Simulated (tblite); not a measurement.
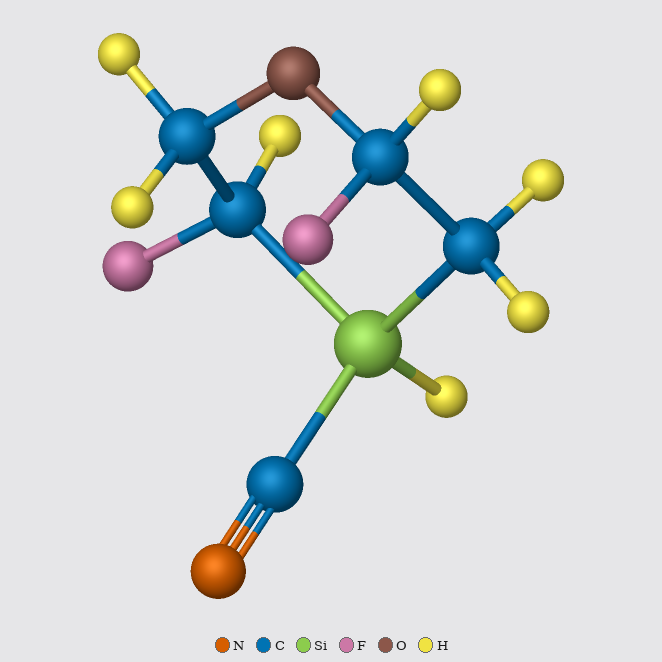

Simulated data, not a measurement (program: tblite).

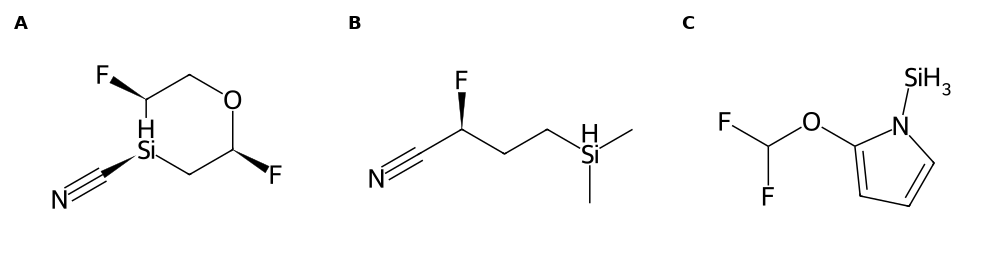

**The first picture shows one of the molecules drawn in the second. Which?**

A, `N#C[Si@@H]1C[C@H](F)OC[C@@H]1F`.

Run times: 3 timed runs behind this (inputs of 17 to 21 atoms) took 1.1 to 1.7 s of wall time each, on one thread of Arm Neoverse N1. The hosts were shared with other jobs.
